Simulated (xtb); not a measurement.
# C3H8AlCl (SMILES [CH3][Al]([CH3])[CH2]Cl): GFN2-xTB

We compute a structure relaxation of C3H8AlCl. 

Program for the calculation: xtb 6.7.1 later snapshot.

1 further run of the same task is left out (set aside as unsound or not needed).

## Step 1: The structure to begin with

C3H8AlCl has 13 atoms, charge 0, and is taken as a singlet. As SMILES, `[CH3][Al]([CH3])[CH2]Cl`. Geometry: a rough force-field guess. The run starts from this shape.

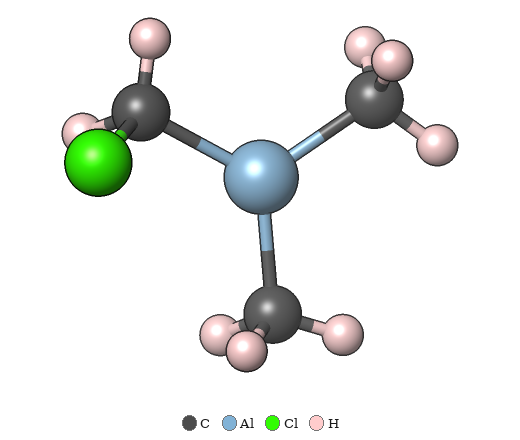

The structure, seen from a chosen angle (carbon dark grey, aluminium light blue, chlorine green, hydrogen pink).

## Step 2: A geometry optimisation at GFN2-xTB

The input, coord:

```
$coord
     -3.033199402637     -1.439782334352      1.593606040897  c
      0.007558904499     -0.096376032356     -0.068597058324  al
      3.188534890081     -1.951709141513      0.345063990357  c
      0.059904318151      3.070615979904     -2.136335383889  c
     -1.097174987958      5.597368781142     -0.243207752239  cl
     -3.858253828648      0.133225691786      2.884288984016  h
     -2.648073218438     -3.105575913210      2.643348903127  h
     -4.490556189948     -1.725886869621      0.088439182632  h
      3.971826368738     -2.528831499974     -1.424475552743  h
      4.662899212514     -0.695986131700      1.328288492999  h
      2.908666451024     -3.638289707742      1.616660699617  h
      1.873474479954      3.468970246976     -2.843281927112  h
     -1.507056584389      2.846683434136     -3.755641700081  h
$end
```

On the command line:

```
xtb coord --chrg 0 --opt tight > coord.out
```

Standard output:

```text
* xtb version 6.7.1
   ID    Z sym.   atoms
    1    6 c      1, 3, 4
    2   13 al     2
    3   17 cl     5
    4    1 h      6-13

           -------------------------------------------------
          |                Calculation Setup                |
           -------------------------------------------------

          program call               : xtb coord --chrg 0 --opt tight
          coordinate file            : coord
          omp threads                :                     1

           -------------------------------------------------
          |                 G F N 2 - x T B                 |
           -------------------------------------------------

      * Hamiltonian:
        H0-scaling (s, p, d)           1.850000    2.230000    2.230000
        zeta-weighting                 0.500000
      * Dispersion:
        s8                             2.700000
        a1                             0.520000
        a2                             5.000000
        s9                             5.000000
      * Repulsion:
        kExp                           1.500000    1.000000
        rExp                           1.000000
      * Coulomb:
        alpha                          2.000000
        third order                    shell-resolved
        anisotropic                    true
        a3                             3.000000
        a5                             4.000000
        cn-shift                       1.200000
        cn-exp                         4.000000
        max-rad                        5.000000

          ...................................................
          :                      SETUP                      :
          :.................................................:
          :  # basis functions                  40          :
          :  # atomic orbitals                  38          :
          :  # shells                           20          :
          :  # electrons                        30          :
          :  max. iterations                   250          :
          :  Hamiltonian                  GFN2-xTB          :
          :  restarted?                      false          :
          :  GBSA solvation                  false          :
          :  PC potential                    false          :
          :  electronic temp.          300.0000000     K    :
          :  accuracy                    1.0000000          :
          :  -> integral cutoff          0.2500000E+02      :
          :  -> integral neglect         0.1000000E-07      :
          :  -> SCF convergence          0.1000000E-05 Eh   :
          :  -> wf. convergence          0.1000000E-03 e    :
          :  Broyden damping             0.4000000          :
          :  net charge                          0          :
          :  unpaired electrons                  0          :
          ...................................................

 iter      E             dE          RMSdq      gap      omega  full diag
   1    -16.1724478 -0.161724E+02  0.116E+01    4.10       0.0  T
   2    -16.2001365 -0.276886E-01  0.722E+00    4.13       1.0  T
   3    -16.1954684  0.466810E-02  0.149E+00    3.87       1.0  T
[... 11 lines of this table left out ...]
  15    -16.2065407 -0.209852E-09  0.599E-04    4.19      46.3  T

   *** convergence criteria satisfied after 15 iterations ***

         #    Occupation            Energy/Eh            Energy/eV
      -------------------------------------------------------------
         1        2.0000           -1.0377066             -28.2374
       ...           ...                  ...                  ...
         9        2.0000           -0.4620981             -12.5743
        10        2.0000           -0.4552608             -12.3883
        11        2.0000           -0.4541253             -12.3574
[... 8 lines of this table left out ...]
        20                         -0.0477851              -1.3003
       ...                                ...                  ...
        38                          0.7812449              21.2588
      -------------------------------------------------------------
                  HL-Gap            0.1537985 Eh            4.1851 eV
             Fermi-level           -0.2900798 Eh           -7.8935 eV

 SCC (total)                   0 d,  0 h,  0 min,  0.007 sec
 SCC setup                      ...        0 min,  0.000 sec (  0.910%)
 Dispersion                     ...        0 min,  0.000 sec (  0.691%)
 classical contributions        ...        0 min,  0.000 sec (  0.112%)
 integral evaluation            ...        0 min,  0.001 sec ( 11.540%)
 iterations                     ...        0 min,  0.005 sec ( 63.225%)
 molecular gradient             ...        0 min,  0.002 sec ( 22.585%)
 printout                       ...        0 min,  0.000 sec (  0.797%)

[... 36 lines left out ...]
          :   energy convergence         0.1000000E-05 Eh   :
[... 27 lines left out ...]
 * total energy  :   -16.0533666 Eh     change       -0.1909932E-08 Eh
[... 33 lines left out ...]
 * total energy  :   -16.0714973 Eh     change       -0.3068358E-02 Eh
[... 33 lines left out ...]
 * total energy  :   -16.0758507 Eh     change       -0.2428481E-02 Eh
[... 33 lines left out ...]
 * total energy  :   -16.0799814 Eh     change       -0.2126682E-02 Eh
[... 33 lines left out ...]
 * total energy  :   -16.0805662 Eh     change        0.1088112E-03 Eh
[... 33 lines left out ...]
 * total energy  :   -16.0821919 Eh     change       -0.4938196E-03 Eh
[... 33 lines left out ...]
 * total energy  :   -16.0833117 Eh     change       -0.6307810E-03 Eh
[... 33 lines left out ...]
 * total energy  :   -16.0835912 Eh     change       -0.7592996E-04 Eh
[... 33 lines left out ...]
 * total energy  :   -16.0836645 Eh     change       -0.3090557E-04 Eh
[... 33 lines left out ...]
 * total energy  :   -16.0836975 Eh     change       -0.4021393E-05 Eh
[... 46 lines left out ...]
 * total energy  :   -16.0837445 Eh     change       -0.1096729E-04 Eh
[... 37 lines left out ...]
 * total energy  :   -16.0837655 Eh     change       -0.1173841E-04 Eh
[... 35 lines left out ...]
 * total energy  :   -16.0838032 Eh     change       -0.2059384E-04 Eh
[... 35 lines left out ...]
 * total energy  :   -16.0838420 Eh     change       -0.2157862E-04 Eh
[... 35 lines left out ...]
 * total energy  :   -16.0838882 Eh     change       -0.2006272E-04 Eh
[... 33 lines left out ...]
 * total energy  :   -16.0839187 Eh     change       -0.6443695E-05 Eh
[... 35 lines left out ...]
 * total energy  :   -16.0839535 Eh     change       -0.1558327E-04 Eh
[... 33 lines left out ...]
 * total energy  :   -16.0839717 Eh     change       -0.8059479E-05 Eh
[... 35 lines left out ...]
 * total energy  :   -16.0839864 Eh     change       -0.6863484E-05 Eh
[... 35 lines left out ...]
 * total energy  :   -16.0839993 Eh     change       -0.6780647E-05 Eh
[... 35 lines left out ...]
 * total energy  :   -16.0840030 Eh     change        0.5644659E-05 Eh
[... 46 lines left out ...]
 * total energy  :   -16.0840282 Eh     change       -0.3509999E-05 Eh
[... 35 lines left out ...]
 * total energy  :   -16.0840359 Eh     change       -0.3449900E-05 Eh
[... 37 lines left out ...]
 * total energy  :   -16.0840447 Eh     change       -0.4972157E-05 Eh
[... 37 lines left out ...]
 * total energy  :   -16.0840624 Eh     change       -0.1012189E-04 Eh
[... 34 lines left out ...]
 * total energy  :   -16.0840792 Eh     change       -0.7286826E-05 Eh
[... 35 lines left out ...]
 * total energy  :   -16.0840922 Eh     change        0.2589113E-05 Eh
[... 33 lines left out ...]
 * total energy  :   -16.0840907 Eh     change        0.2155808E-04 Eh
[... 35 lines left out ...]
 * total energy  :   -16.0841170 Eh     change       -0.2847102E-05 Eh
[... 35 lines left out ...]
 * total energy  :   -16.0841209 Eh     change       -0.2758341E-05 Eh
[... 35 lines left out ...]
 * total energy  :   -16.0841237 Eh     change       -0.6540390E-05 Eh
[... 35 lines left out ...]
 * total energy  :   -16.0841273 Eh     change       -0.2498869E-05 Eh
[... 35 lines left out ...]
 * total energy  :   -16.0841288 Eh     change       -0.2018778E-05 Eh
[... 21 lines left out ...]
   *** GEOMETRY OPTIMIZATION CONVERGED AFTER 66 ITERATIONS ***
[... 18 lines left out ...]
 final structure:
[... 58 lines left out ...]
          :  -> SCF convergence          0.1000000E-05 Eh   :
[... 11 lines left out ...]
   *** convergence criteria satisfied after 3 iterations ***
[... 16 lines left out ...]
 SCC (total)                   0 d,  0 h,  0 min,  0.004 sec
 SCC setup                      ...        0 min,  0.000 sec (  1.201%)
 Dispersion                     ...        0 min,  0.000 sec (  0.706%)
 classical contributions        ...        0 min,  0.000 sec (  0.205%)
 integral evaluation            ...        0 min,  0.001 sec ( 21.257%)
 iterations                     ...        0 min,  0.001 sec ( 32.493%)
 molecular gradient             ...        0 min,  0.002 sec ( 42.463%)
 printout                       ...        0 min,  0.000 sec (  1.431%)

         :::::::::::::::::::::::::::::::::::::::::::::::::::::
         ::                     SUMMARY                     ::
         :::::::::::::::::::::::::::::::::::::::::::::::::::::
         :: total energy             -16.084129241239 Eh    ::
         :: gradient norm              0.000182815048 Eh/a0 ::
         :: HOMO-LUMO gap              4.816999098013 eV    ::
         ::.................................................::
         :: SCC energy               -16.247440118056 Eh    ::
         :: -> isotropic ES            0.032207468125 Eh    ::
         :: -> anisotropic ES          0.001053617014 Eh    ::
         :: -> anisotropic XC          0.003663430321 Eh    ::
         :: -> dispersion             -0.007029082279 Eh    ::
         :: repulsion energy           0.163310876816 Eh    ::
         :: add. restraining           0.000000000000 Eh    ::
         :: total charge              -0.000000000000 e     ::
         :::::::::::::::::::::::::::::::::::::::::::::::::::::

           -------------------------------------------------
          |                Property Printout                |
           -------------------------------------------------

    * Orbital Energies and Occupations

         #    Occupation            Energy/Eh            Energy/eV
      -------------------------------------------------------------
         1        2.0000           -1.0570254             -28.7631
       ...           ...                  ...                  ...
         3        2.0000           -0.5676980             -15.4478
         4        2.0000           -0.5590751             -15.2132
         5        2.0000           -0.4966173             -13.5136
[... 20 lines of this table left out ...]
        26                          0.0734051               1.9975
       ...                                ...                  ...
        38                          1.0444933              28.4221
      -------------------------------------------------------------
                  HL-Gap            0.1770215 Eh            4.8170 eV
             Fermi-level           -0.2804104 Eh           -7.6304 eV

     #   Z          covCN         q      C6AA      α(0)
     1   6          3.609    -0.213    25.343     7.271
     2  13          3.258     0.261    95.796    19.945
     3   6          3.609    -0.213    25.343     7.271
[... 9 lines of this table left out ...]
    13   1          0.924     0.044     2.399     2.422

 Mol. C6AA /au·bohr⁶  :       2175.561539
 Mol. C8AA /au·bohr⁸  :      78665.210631
 Mol. α(0) /au        :         76.216936

Wiberg/Mayer (AO) data.
largest (>0.10) Wiberg bond orders for each atom

 ---------------------------------------------------------------------------
     #   Z sym  total        # sym  WBO       # sym  WBO       # sym  WBO
 ---------------------------------------------------------------------------
     1   6      3.922 --     2      1.020     7      0.935     6      0.925
                             8      0.921
     2  13      3.737 --     1      1.020     3      1.020     4      0.786
                             5      0.459
     3   6      3.922 --     2      1.020    11      0.935    10      0.925
                             9      0.921
     4   6      3.652 --    12      0.960    13      0.960     5      0.865
                             2      0.786
     5  17      1.369 --     4      0.865     2      0.459
     6   1      0.997 --     1      0.925
     7   1      0.998 --     1      0.935
[... 5 lines of this table left out ...]
    13   1      0.998 --     4      0.960
 ---------------------------------------------------------------------------

Topologies differ in total number of bonds
Writing topology from bond orders to xtbtopo.mol

molecular dipole:
                 x           y           z       tot (Debye)
 q only:       -0.036      -0.347      -0.107
   full:       -0.020      -0.221      -0.042       0.573
molecular quadrupole (traceless):
                xx          xy          yy          xz          yz          zz
 q only:        0.982      -0.222      -2.235       0.023      -0.223       1.252
  q+dip:        3.722      -0.843      -3.346      -0.751      -3.061      -0.376
   full:        0.246      -0.228      -1.137       0.025      -1.065       0.890

           -------------------------------------------------
          |                Geometry Summary                 |
           -------------------------------------------------

      molecular mass/u    :      106.5302098
   center of mass at/Å    :        0.0401799       0.6621803      -0.0096730
  moments of inertia/u·Å² :        0.1482572E+03   0.2166462E+03   0.2864558E+03
rotational constants/cm⁻¹ :        0.1137053E+00   0.7781180E-01   0.5884898E-01

 * 8 selected distances

     #   Z          #   Z                                           value/Å
     1   6          6   1                                         1.0950705
     1   6          7   1                                         1.0933598
     1   6          8   1                                         1.0956729
     3   6          9   1                                         1.0957828 (max)
     3   6         10   1                                         1.0952501
     3   6         11   1                                         1.0933598
     4   6         12   1                                         1.0911456 (min)
     4   6         13   1                                         1.0911808

 * 1 distinct bonds (by element types)

   Z      Z             #   av. dist./Å        max./Å        min./Å
   1 H    6 C           8     1.0938528     1.0957828     1.0911456

optimized geometry written to: xtbopt.coord

           -------------------------------------------------
          | TOTAL ENERGY              -16.084129241239 Eh   |
          | GRADIENT NORM               0.000182815048 Eh/α |
          | HOMO-LUMO GAP               4.816999098013 eV   |
           -------------------------------------------------

------------------------------------------------------------------------
------------------------------------------------------------------------
 total:
 * wall-time:     0 d,  0 h,  0 min,  0.359 sec
 *  cpu-time:     0 d,  0 h,  0 min,  0.359 sec
 * ratio c/w:     1.000 speedup
 SCF:
 * wall-time:     0 d,  0 h,  0 min,  0.007 sec
 *  cpu-time:     0 d,  0 h,  0 min,  0.007 sec
 * ratio c/w:     1.000 speedup
 ANC optimizer:
 * wall-time:     0 d,  0 h,  0 min,  0.345 sec
 *  cpu-time:     0 d,  0 h,  0 min,  0.345 sec
 * ratio c/w:     1.000 speedup
```

Standard error:

```text
normal termination of xtb
```

Wall time 0.37 s (1 thread of Arm Neoverse V2, shared host).

Step by step:

```
step  energy from the first frame kept (eV)
   0                                 0.0000
   3                                -0.5457
   6                                -0.7242
   9                                -0.7709
  12                                -0.8148
  15                                -0.8236
  18                                -0.8253
  21                                -0.8269
  24                                -0.8282
  27                                -0.8300
  30                                -0.8314
  33                                -0.8326
  36                                -0.8332
  39                                -0.8338
  42                                -0.8343
  45                                -0.8347
  48                                -0.8353
  51                                -0.8362
  54                                -0.8360
  57                                -0.8368
  60                                -0.8369
  63                                -0.8370
  65                                -0.8371
```

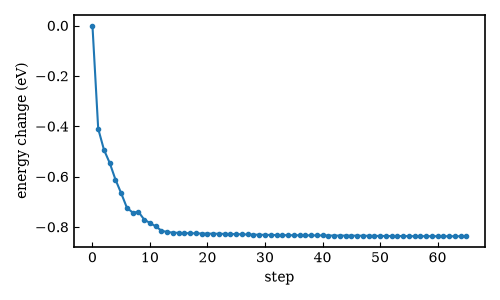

Energy along the run.

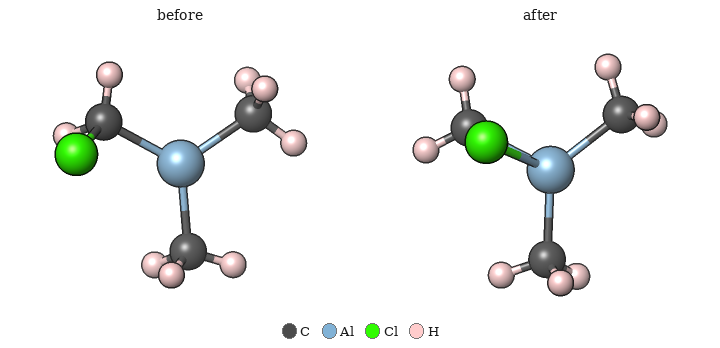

Before and after, at one scale.

After the run. Bond lengths: C1–Al2 1.988 Å, Al2–C3 1.987 Å, Al2–C4 2.024 Å, Al2–Cl5 2.299 Å, C4–Cl5 1.835 Å, C1–H6 1.095 Å, C1–H7 1.093 Å, C1–H8 1.096 Å, C3–H9 1.096 Å, C3–H10 1.095 Å, C3–H11 1.093 Å, C4–H12 1.091 Å, C4–H13 1.091 Å. Some angles: C1–Al2–C3 130.3°, C1–Al2–C4 114.7°, C1–Al2–Cl5 107.7°, C3–Al2–C4 114.7°, C3–Al2–Cl5 107.6°, C4–Al2–Cl5 49.7°, Al2–C4–Cl5 72.9°, Al2–Cl5–C4 57.3°, Al2–C1–H6 113.0°, Al2–C1–H7 112.3°.

## Step 3: What came out

Level: GFN2-xTB.

| quantity | value |
| --- | --- |
| total energy at the end | -16.08413 Eh |
| dipole moment | 0.57 D |
| HOMO energy | -10.04 eV |
| LUMO energy | -5.22 eV |
| HOMO–LUMO gap | 4.82 eV |
| dispersion energy | -18.45 kJ/mol |
| mean polarisability (D4 model) | 76.2 bohr³ |

In words: At the final geometry: Bond lengths: C1–Al2 1.988 Å, Al2–C3 1.987 Å, Al2–C4 2.024 Å, Al2–Cl5 2.299 Å, C4–Cl5 1.835 Å, C1–H6 1.095 Å, C1–H7 1.093 Å, C1–H8 1.096 Å, C3–H9 1.096 Å, C3–H10 1.095 Å, C3–H11 1.093 Å, C4–H12 1.091 Å, C4–H13 1.091 Å. Some angles: C1–Al2–C3 130.3°, C1–Al2–C4 114.7°, C1–Al2–Cl5 107.7°, C3–Al2–C4 114.7°, C3–Al2–Cl5 107.6°, C4–Al2–Cl5 49.7°, Al2–C4–Cl5 72.9°, Al2–Cl5–C4 57.3°, Al2–C1–H6 113.0°, Al2–C1–H7 112.3°. The optimisation took 66 steps and changed the energy by -0.837 eV. Mulliken charges run from -0.21 on C1 to +0.26 on Al2.
